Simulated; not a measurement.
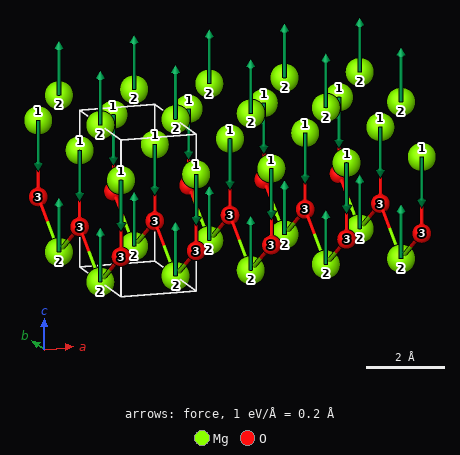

Starting geometry of crystalline Mg₂O (a generated structure, set up in Pmm2) (coarse preliminary run) with the computed forces as green arrows. A ball-and-stick model of the cell of the calculation, repeated 4 × 2 × 1 with one cell outlined, seen slightly off an axis.

Computed with DFT PBE, scalar-relativistic, plane waves, PAW.

Input
```yaml
crystal:
  lattice:
    - [2.03675381, 0.0, 0.0]
    - [0.0, 3.42524363, 0.0]
    - [0.0, 0.0, 4.15316163]
  atoms:
    - { symbol: Mg, position: [0.0, 0.0, 0.74414552] }
    - { symbol: Mg, position: [0.0, 0.5, 0.0] }
    - { symbol: O, position: [0.0, 0.0, 0.25585448] }
basis:
  ecutwfc: 420
kpoints:
  mp_grid: { grid: [8, 6, 4] }
hamiltonian:
  xc: pbe
scf:
  occupations: { method: gaussian, width: 0.1 }
  lower_state_search: "off"
output:
  forces: true
  stress: true
  eigenvalues: true
relax:
  adjacent_minimum: "off"
  f_tol: 0.04
  max_steps: 70
  cell: { stress_tol: 0.4 }
```

Run as
```bash
dft run input.yaml --threads 1 --pin off --max-ram 2560MiB --backend cpu --events-out ev --progress --plain --runs-dir out
```

### What follows when this structure is relaxed?

It isn't relaxed: the largest force vector, on Mg2, is 7.40 eV/Å. The atoms end up moving mostly along the starting forces (cosine between the two patterns 0.97). The atom that moves furthest relative to the cell is Mg1 (0.68 Å along −c). By element the largest moves are Mg 0.68 Å, O 0.13 Å. Cell: a 2.037 → 3.543 Å (+73.9 %), b 3.425 → 3.236 Å (−5.5 %), c 4.153 → 5.544 Å (+33.5 %). Volume +119.4 %. Near-neighbour distances that change, for instance: Mg1–O3 2.125 → 3.649 Å, Mg1–Mg1 2.037 → 3.543 Å, Mg1–Mg2 2.015 → 3.100 Å, Mg1–O3 (another image) 2.028 → 1.896 Å. Near contacts open: Mg1–O3 (2.13 → 3.65 Å). The space group stays Pmm2 (No. 25). The energy falls by 10.086 eV per cell of the calculation in 22 accepted moves (26 points after the start). The largest force component goes from 7.4 to 0.016 eV/Å. The pressure goes from 105.43 to 0.01 GPa. The SCF was repeated 4 times at an unchanged geometry on a basis and grid sized afresh for the cell, which shifted the energy by 0.756 eV per cell of the calculation at most.

Limits of the set-up: the k-point mesh may be coarse for a cell with partly filled bands.

Timing: the PBE cell relaxation behind this (3 atoms in its input) took 1.9 min (wall time) on one thread of Arm Neoverse V1, with a peak memory of 0.36 GiB. The host was shared with other jobs. The program was a development build.
